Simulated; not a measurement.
# C2HCl2In (InCl2(CCH)): what the fields show

Input file:

```
crystal:
  periodic: [false, false, false]
  atoms:
    - {symbol: In, position_ang: [0.600417, 1.038353, -0.008087]}
    - {symbol: Cl, position_ang: [2.929392, 1.140926, 0.013096]}
    - {symbol: Cl, position_ang: [-0.454987, 3.116473, -0.052916]}
    - {symbol: C, position_ang: [-0.440074, -0.748067, 0.009818]}
    - {symbol: C, position_ang: [-1.047770, -1.807741, 0.015392]}
    - {symbol: H, position_ang: [-1.586978, -2.739943, 0.022697]}
basis:
  gaussian: {orbitals: def2-TZVP, initial_orbitals: start.molden}
hamiltonian: {xc: pbe0, dispersion: d4}
scf: {omitted_lower_state_checks: [starts]}
output: {orbitals: {seedname: orbitals}}
```

Launched as:

```sh
dft run in.yaml --threads 4 --pin off --events-out ev --progress --plain --max-ram 3916MiB
```

Geometry: r2SCAN-D4/def2-SVP; core potentials replace the inner electrons of In.

Level of theory: RKS PBE0-D4/def2-TZVP.

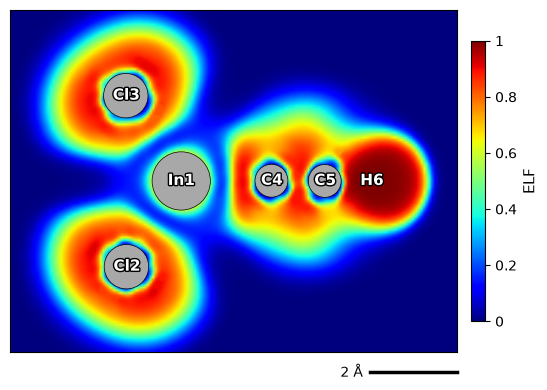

Figure 1. ELF on the molecular plane. Grey discs cover the atomic cores.

### Read the bonding off the picture.

- The section cuts through In, Cl, C and H sites.
- C–C (1.22 Å): the ELF peaks at about 0.85 between the atoms: a short, multiple covalent bond.
- C–In (2.07 Å): the ELF peaks at about 0.90 in the valence shell of C, 0.7 Å from its nucleus, and drops to about 0.20 between the two atoms.
- In–Cl (2.33 Å): the ELF peaks at about 0.80 in the valence shell of Cl, 0.8 Å from its nucleus, and drops to about 0.15 between the two atoms.
- C–H (1.08 Å): the ELF climbs to about 1 towards the hydrogen, as it does in any bond to H; an ordinary covalent bond to hydrogen.
- The ELF also peaks beside Cl2 and Cl3, away from the bonds: lone-pair regions.

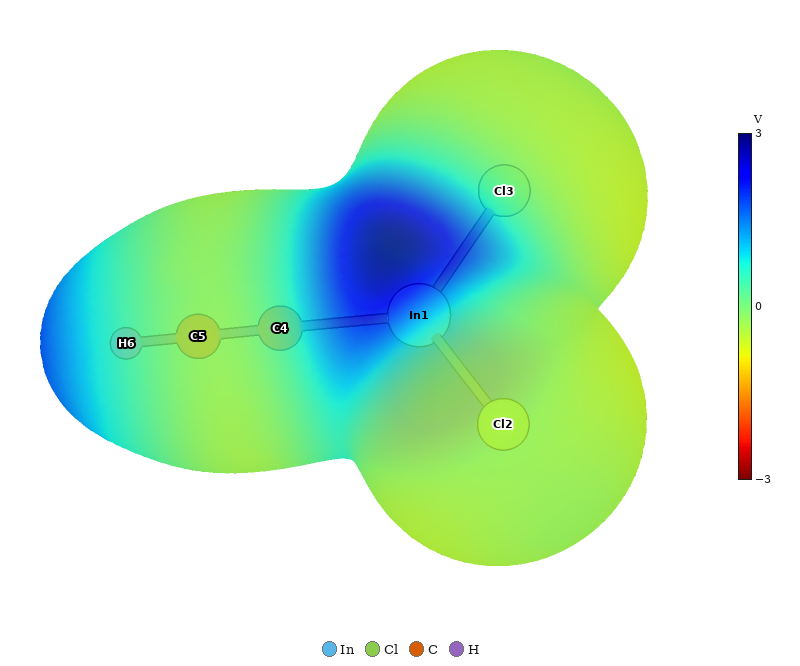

Figure 2. The electrostatic potential painted on the density surface at 0.001 e/bohr³, seen at a tilt; the colour scale runs from red (negative) to blue (positive).

### Describe the electrostatic potential map.

The most negative region (about −0.6 V) lies over Cl2 and Cl3, the most positive (about +2.9 V) over In1.

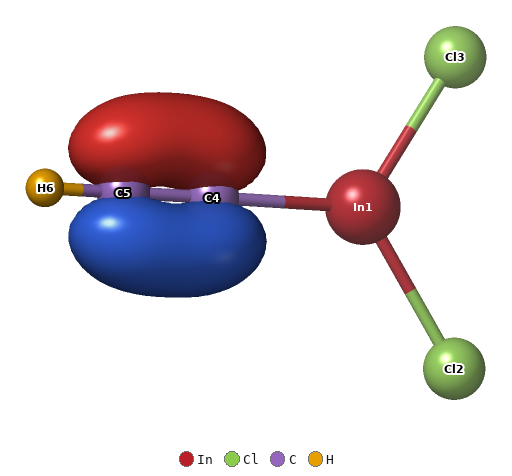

Figure 3. The HOMO at ±0.2 Å⁻³ᐟ² (red and blue are the two phases), seen at a tilt.

### Where does this orbital lie, and at what energy?

By Hirshfeld shares it lies mainly on C5 (about 45 %) and C4 (about 45 %); it is symmetric in the molecular plane (an in-plane orbital: σ, lone-pair or in-plane π type). Its energy is −8.80 eV.

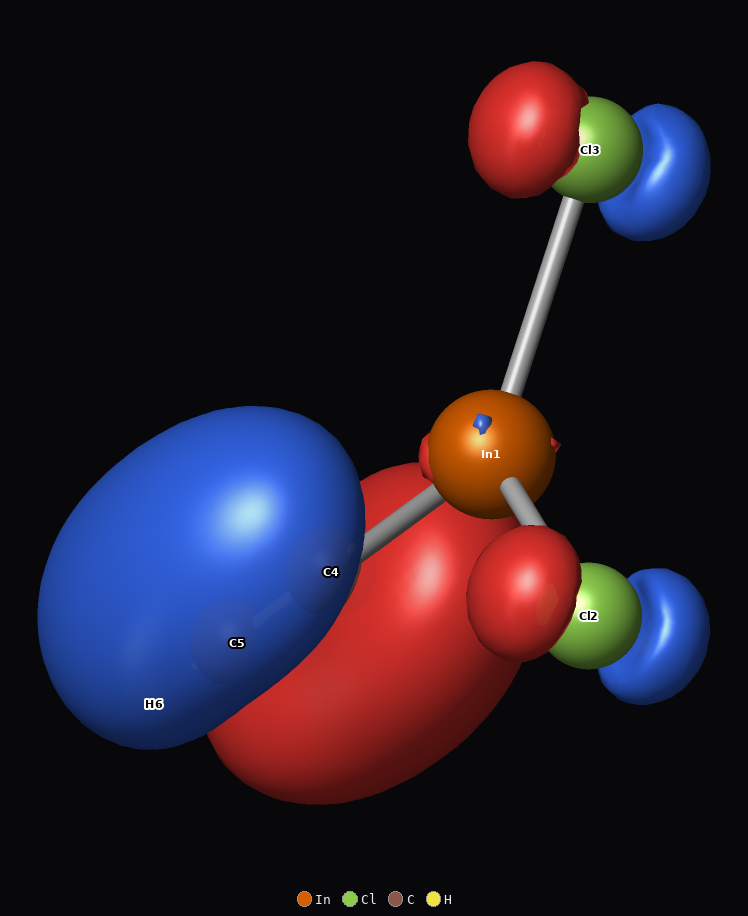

Figure 4. The HOMO−1 at ±0.1 Å⁻³ᐟ² (blue and red are the two phases), seen at an oblique angle.

### Where does this orbital lie, and at what energy?

Its weight (Hirshfeld) is mainly on C4 (about 45 %) and C5 (about 40 %); it changes sign across the molecular plane (π type); π-bonding across C4–C5. Its energy is −8.88 eV.

The PBE0-D4/def2-TZVP single point behind this (6 atoms in its input) took 2.4 s (wall time) on 4 threads of Arm Neoverse V2. The host was shared, so the time is rough. The program was a development build.
